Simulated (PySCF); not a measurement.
# Run report: CH8P2Si2, geometry relaxation

- system: CH8P2Si2, multiplicity 3
- method: PBE0-D3(BJ)/def2-SVP geometry optimisation, gas phase (PySCF 2.14.0)

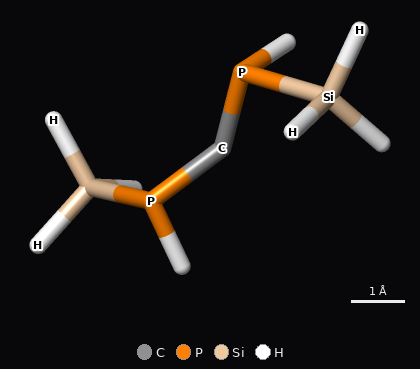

Figure 1. The starting structure (stick view, seen at a tilt).

Input file:
```
{"job": {"xc": "PBE0", "basis": "def2-SVP", "d3": "d3bj", "grid": 2, "kind": "geom", "shake": 0.01}, "charge": 0, "multiplicity": 3}
C     -0.003406    -0.066975    -0.289268
P      1.280636     0.924366     0.231869
Si     3.116587    -0.325655    -0.115288
P     -1.191205    -0.844069     0.623265
Si    -3.119846     0.344560     0.309184
H      1.420056     1.739197    -0.905881
H      3.134601    -0.991510    -1.410334
H      3.173285    -1.301629     0.968911
H      4.260678     0.611501     0.001088
H     -1.533030    -1.873504    -0.266776
H     -2.981140     1.540301     1.161348
H     -3.314455     0.724922    -1.075122
H     -4.232553    -0.498878     0.774407
```

The first line tells a small driver script what to run in PySCF; the rest is the geometry in Å.

Launch command:
```bash
OMP_NUM_THREADS=1 python <driver script> task.json out
```

Output:
```
step   0  E = -1303.50787060  max force = 0.024331
step   1  E = -1303.51580371  max force = 0.006856
step   2  E = -1303.51631256  max force = 0.002657
step   3  E = -1303.51649692  max force = 0.000897
step   4  E = -1303.51654201  max force = 0.001176
step   5  E = -1303.51656783  max force = 0.000755
step   6  E = -1303.51658160  max force = 0.000196
optimisation converged
```

Trajectory as extended XYZ (Å, eV, eV/Å), 7 frames, from step=0 to step=6:
```
13
Properties=species:S:1:pos:R:3:forces:R:3 step=0 energy=-35470.25585
C    -0.0034   -0.0670   -0.2893    0.1979   0.1610  -0.8378
P     1.2806    0.9244    0.2319    0.6794   0.9051   0.5004
Si    3.1166   -0.3257   -0.1153    0.0530   0.4720   0.1921
P    -1.1912   -0.8441    0.6233   -1.2512  -0.8302   1.0364
Si   -3.1199    0.3446    0.3092    0.6223  -0.1634   0.5346
H     1.4201    1.7392   -0.9059    0.2217   0.3876  -0.3973
H     3.1346   -0.9915   -1.4103    0.0049  -0.3284  -0.6294
H     3.1733   -1.3016    0.9689    0.0334  -0.4605   0.4294
H     4.2607    0.6115    0.0011    0.2092   0.1013  -0.0077
H    -1.5330   -1.8735   -0.2668   -0.2544  -0.5463  -0.3006
H    -2.9811    1.5403    1.1614   -0.0626   0.3008   0.1596
H    -3.3145    0.7249   -1.0751   -0.1396   0.2363  -0.8303
H    -4.2325   -0.4989    0.7744   -0.3141  -0.2352   0.1506
13
Properties=species:S:1:pos:R:3:forces:R:3 step=1 energy=-35470.47172
C    -0.0324   -0.0914   -0.2747    0.0871   0.0068  -0.2037
P     1.2618    0.9768    0.1935    0.1897   0.3525  -0.0475
Si    3.1042   -0.3203   -0.1218    0.0595  -0.0163  -0.0269
P    -1.2293   -0.9897    0.6120   -0.2024  -0.3397   0.1114
Si   -3.0703    0.3080    0.3077   -0.1487  -0.0473   0.0274
H     1.4227    1.7679   -0.9985   -0.0298  -0.1346   0.1161
H     3.1131   -1.0000   -1.4511   -0.0101   0.0014  -0.0042
H     3.1378   -1.3434    0.9636   -0.0295   0.0116   0.0065
H     4.3010    0.5722   -0.0068   -0.0293  -0.0217   0.0030
H    -1.5821   -2.0127   -0.3377    0.0289   0.1783   0.0713
H    -2.9338    1.5391    1.1412    0.0635  -0.0404   0.0001
H    -3.2814    0.6937   -1.1173    0.0106  -0.0017  -0.0322
H    -4.2389   -0.4945    0.7929    0.0105   0.0510  -0.0214
13
Properties=species:S:1:pos:R:3:forces:R:3 step=2 energy=-35470.48556
C    -0.0277   -0.0845   -0.2987    0.0190  -0.0013  -0.0624
P     1.2600    1.0077    0.1583    0.0595   0.1366   0.0190
Si    3.0945   -0.3129   -0.1053    0.0118  -0.0262  -0.0093
P    -1.2203   -1.0108    0.5838   -0.0581  -0.1224   0.0649
Si   -3.0661    0.2940    0.3255   -0.0444   0.0032   0.0010
H     1.4295    1.7462   -1.0562   -0.0190  -0.0258  -0.0028
H     3.1036   -1.0344   -1.4125   -0.0054   0.0061   0.0008
H     3.1006   -1.2992    1.0138   -0.0127   0.0020   0.0028
H     4.2981    0.5688   -0.0067    0.0082  -0.0071   0.0036
H    -1.5848   -1.9850   -0.3994    0.0195   0.0250  -0.0145
H    -2.8950    1.4950    1.1930    0.0225   0.0011   0.0049
H    -3.2778    0.7224   -1.0889    0.0055  -0.0088  -0.0029
H    -4.2422   -0.5014    0.7962   -0.0064   0.0177  -0.0050
13
Properties=species:S:1:pos:R:3:forces:R:3 step=3 energy=-35470.49058
C    -0.0260   -0.0803   -0.3343   -0.0169   0.0003   0.0461
P     1.2466    1.0427    0.1111   -0.0243  -0.0040   0.0102
Si    3.0742   -0.3026   -0.0816   -0.0049  -0.0027   0.0030
P    -1.2046   -1.0423    0.5419    0.0253   0.0063  -0.0088
Si   -3.0487    0.2821    0.3489    0.0210   0.0166  -0.0025
H     1.4251    1.7270   -1.1306   -0.0032   0.0137  -0.0318
H     3.0892   -1.0687   -1.3628   -0.0006   0.0058  -0.0015
H     3.0434   -1.2483    1.0716   -0.0041  -0.0012  -0.0003
H     4.2901    0.5627    0.0066    0.0151  -0.0093   0.0039
H    -1.5775   -1.9704   -0.4785    0.0050  -0.0261  -0.0270
H    -2.8373    1.4514    1.2508   -0.0009   0.0051  -0.0021
H    -3.2675    0.7559   -1.0500   -0.0007  -0.0072   0.0045
H    -4.2343   -0.5032    0.8098   -0.0107   0.0026   0.0061
13
Properties=species:S:1:pos:R:3:forces:R:3 step=4 energy=-35470.49181
C    -0.0272   -0.0794   -0.3561   -0.0150   0.0036   0.0605
P     1.2339    1.0602    0.0835   -0.0318  -0.0328  -0.0095
Si    3.0592   -0.2953   -0.0679   -0.0046   0.0070   0.0038
P    -1.1939   -1.0614    0.5155    0.0312   0.0288  -0.0311
Si   -3.0332    0.2765    0.3617    0.0220   0.0038  -0.0030
H     1.4193    1.7211   -1.1705   -0.0013   0.0086  -0.0156
H     3.0824   -1.0788   -1.3382    0.0015   0.0044  -0.0030
H     3.0027   -1.2246    1.0978   -0.0030  -0.0021  -0.0007
H     4.2843    0.5569    0.0251    0.0092  -0.0076   0.0039
H    -1.5721   -1.9712   -0.5202    0.0024  -0.0151  -0.0119
H    -2.7971    1.4329    1.2741   -0.0018   0.0043  -0.0023
H    -3.2623    0.7682   -1.0292   -0.0028  -0.0045   0.0020
H    -4.2234   -0.4992    0.8273   -0.0060   0.0017   0.0069
13
Properties=species:S:1:pos:R:3:forces:R:3 step=5 energy=-35470.49251
C    -0.0292   -0.0785   -0.3716   -0.0042   0.0058   0.0388
P     1.2223    1.0720    0.0637   -0.0133  -0.0254  -0.0167
Si    3.0464   -0.2891   -0.0582   -0.0011   0.0066   0.0019
P    -1.1846   -1.0752    0.4957    0.0134   0.0193  -0.0242
Si   -3.0192    0.2721    0.3700    0.0064  -0.0054  -0.0013
H     1.4130    1.7203   -1.1971   -0.0023  -0.0010   0.0008
H     3.0801   -1.0775   -1.3252    0.0029   0.0031  -0.0030
H     2.9651   -1.2133    1.1100   -0.0028  -0.0021  -0.0014
H     4.2798    0.5500    0.0490    0.0007  -0.0029   0.0035
H    -1.5665   -1.9757   -0.5480    0.0022   0.0006   0.0002
H    -2.7613    1.4246    1.2815    0.0013   0.0019  -0.0024
H    -3.2618    0.7684   -1.0167   -0.0034  -0.0026  -0.0009
H    -4.2116   -0.4924    0.8497    0.0002   0.0022   0.0046
13
Properties=species:S:1:pos:R:3:forces:R:3 step=6 energy=-35470.49288
C    -0.0303   -0.0769   -0.3753    0.0026   0.0050   0.0101
P     1.2180    1.0759    0.0582    0.0064  -0.0047  -0.0099
Si    3.0415   -0.2867   -0.0557    0.0004   0.0011   0.0004
P    -1.1804   -1.0788    0.4896   -0.0048   0.0002  -0.0058
Si   -3.0138    0.2698    0.3718   -0.0043  -0.0048   0.0006
H     1.4096    1.7231   -1.2034   -0.0033  -0.0059   0.0054
H     3.0832   -1.0680   -1.3269    0.0033   0.0020  -0.0021
H     2.9449   -1.2171    1.1065   -0.0023  -0.0018  -0.0020
H     4.2787    0.5445    0.0677   -0.0035   0.0013   0.0029
H    -1.5621   -1.9790   -0.5548    0.0027   0.0076   0.0027
H    -2.7442    1.4275    1.2735    0.0029   0.0005  -0.0024
H    -3.2674    0.7580   -1.0158   -0.0032  -0.0019  -0.0021
H    -4.2053   -0.4864    0.8673    0.0031   0.0013   0.0024
```

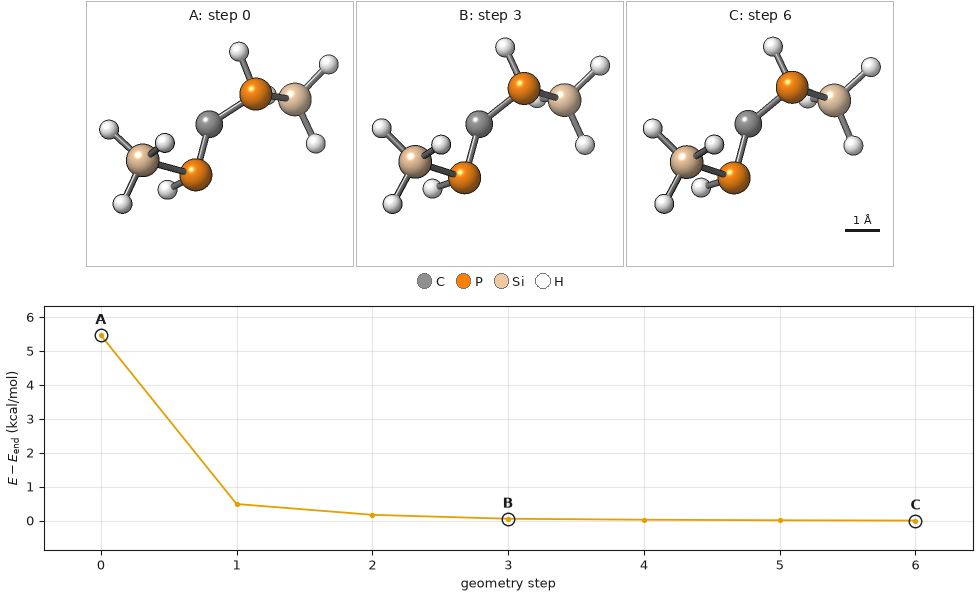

Figure 2. Frames of the relaxation (ball-and-stick view, seen at a tilt) above the curves, on which the letters mark them (steps are counted from 0).

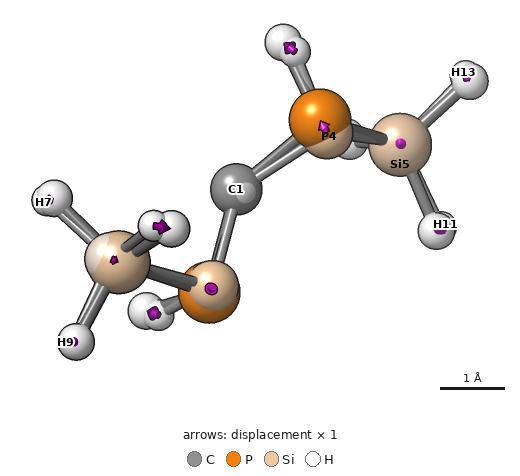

Figure 3. Start (faint) and end (solid) with the displacements as pink arrows, at true length (ball-and-stick view, seen at a tilt). The two geometries are laid on each other by the best rigid fit. H8 moves most after the best rigid fit: 0.30 Å. Largest moves by element: H 0.30 Å, P 0.24 Å, Si 0.14 Å, C 0.07 Å. Among the contacts that change: C1–P4 1.687 → 1.753 Å, C1–P2 1.704 → 1.754 Å, Si5–H12 1.449 → 1.493 Å, Si3–H7 1.456 → 1.493 Å. Among the angles that change: P2–C1–P4 129.3° → 136.1°, C1–P4–Si5 106.3° → 99.4°, C1–P2–Si3 104.2° → 99.4°. The energy falls by 5.47 kcal/mol in 6 geometry steps. The largest force component goes from 1.3 to 0.01 eV/Å. (Atoms are counted from 1 in the order of the input.)

Summary:

| quantity | value |
| --- | --- |
| outcome | converged |
| total energy | −1303.516582 hartree |
| ⟨S²⟩ | 2.015 |
| dipole moment | 0.59 D |
| point group | C2 |
| hardware | 1 CPU thread, shared host |
| wall time | 1.8 min |
| peak memory | 0.64 GiB |

Hardware used: one thread of Arm Neoverse V2. The machine was shared with other jobs.
